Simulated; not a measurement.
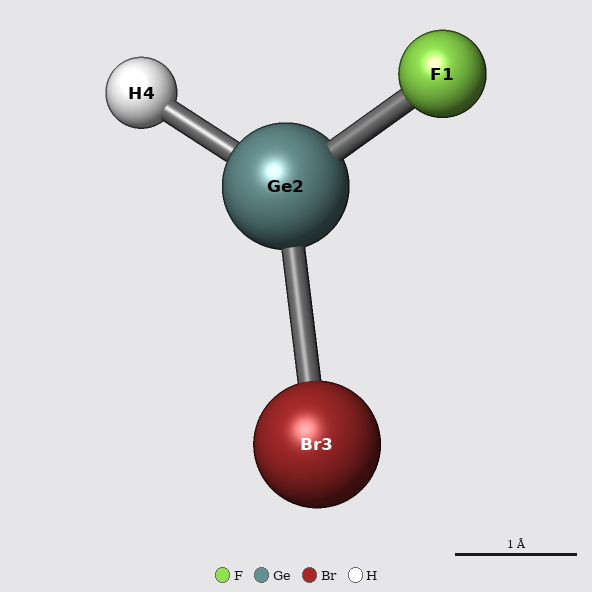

Orthographic view with a scale bar. State: charge +1, singlet. The geometry was computed by an optimisation with PBE0-D4/def2-TZVP. No frequency run is at hand to confirm it as a minimum.

Give an XYZ file in the frame of the picture: x to the right, y up, z towards the viewer, origin at the mean of the atomic positions.

```xyz
4
BrFGeH
F    1.21   1.04   0.44
Ge  -0.09   0.11  -0.04
Br   0.17  -2.04   0.16
H   -1.29   0.89  -0.56
```

The PBE0-D4/def2-TZVP run behind this (4 atoms in its input) took 18 s of wall time on 2 threads of Arm Neoverse V1. The host was shared, and the program was a development build.
